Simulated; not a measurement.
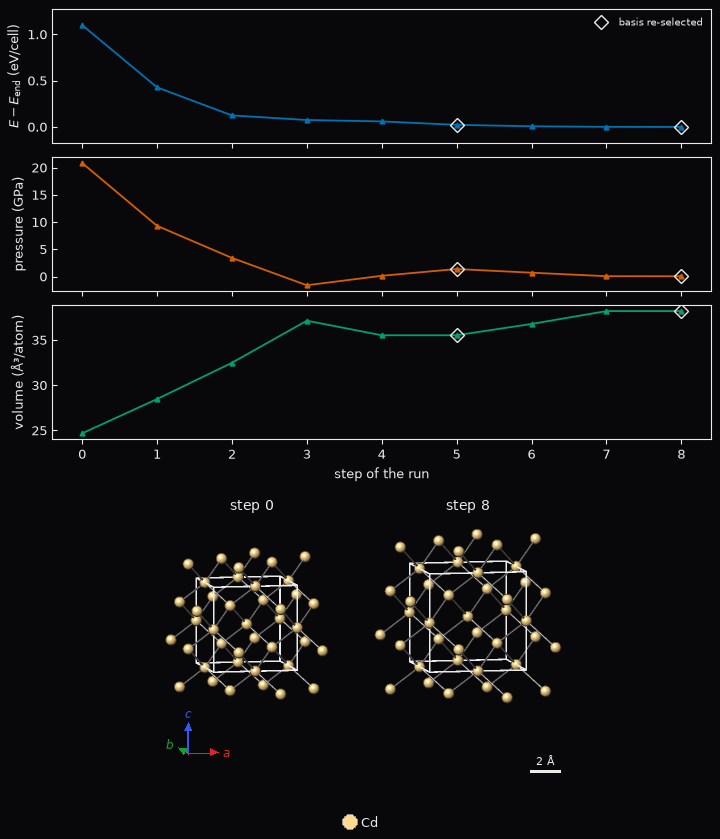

First and last geometry of a relaxation of solid Cd (built on the diamond_227 type) (coarse preliminary run), with the history of the run. The picture is a ball-and-stick view of the conventional cell (4 times the calculation's cell), seen slightly off an axis. Lengths and directions refer to the drawn axes.

Case: diamond type (Fd-3m, No. 227).

Theory: DFT PBE, scalar-relativistic, plane waves, PAW.

Input file:
```yaml
crystal:
  lattice:
    - [0.0, 2.91161771, 2.91161771]
    - [2.91161771, 0.0, 2.91161771]
    - [2.91161771, 2.91161771, 0.0]
  atoms:
    - { symbol: Cd, position: [0.5, 0.5, 0.5] }
    - { symbol: Cd, position: [0.75, 0.75, 0.75] }
basis:
  ecutwfc: 420
kpoints:
  mp_grid: { grid: [6, 6, 6] }
hamiltonian:
  xc: pbe
scf:
  occupations: { method: gaussian, width: 0.1 }
  lower_state_search: "off"
output:
  forces: true
  stress: true
  eigenvalues: true
relax:
  adjacent_minimum: "off"
  f_tol: 0.04
  max_steps: 70
  cell: { stress_tol: 0.4 }
```

**What do the curves and the structures tell?**

It converged. Over 6 accepted moves (8 points after the start) the energy falls by 1.101 eV per cell of the calculation. All forces vanish by symmetry, so only the cell relaxes. The pressure goes from 20.86 to 0.06 GPa. At 2 points the geometry stayed and the basis and grid were re-selected for the new cell (energy shift of 37.0 meV per cell of the calculation at most each time). The atoms keep their places relative to the cell (all moves are under 0.005 Å). Cell: a = b = c 5.823 → 6.736 Å (+15.7 %). Volume +54.8 %. Among the contacts that change: Cd1–Cd2 2.522 → 2.917 Å. The space group stays Fd-3m (No. 227).

The PBE cell relaxation behind this (2 atoms in its input) needed 5.9 s of wall time on one thread (processor not recorded). The program was a development build.
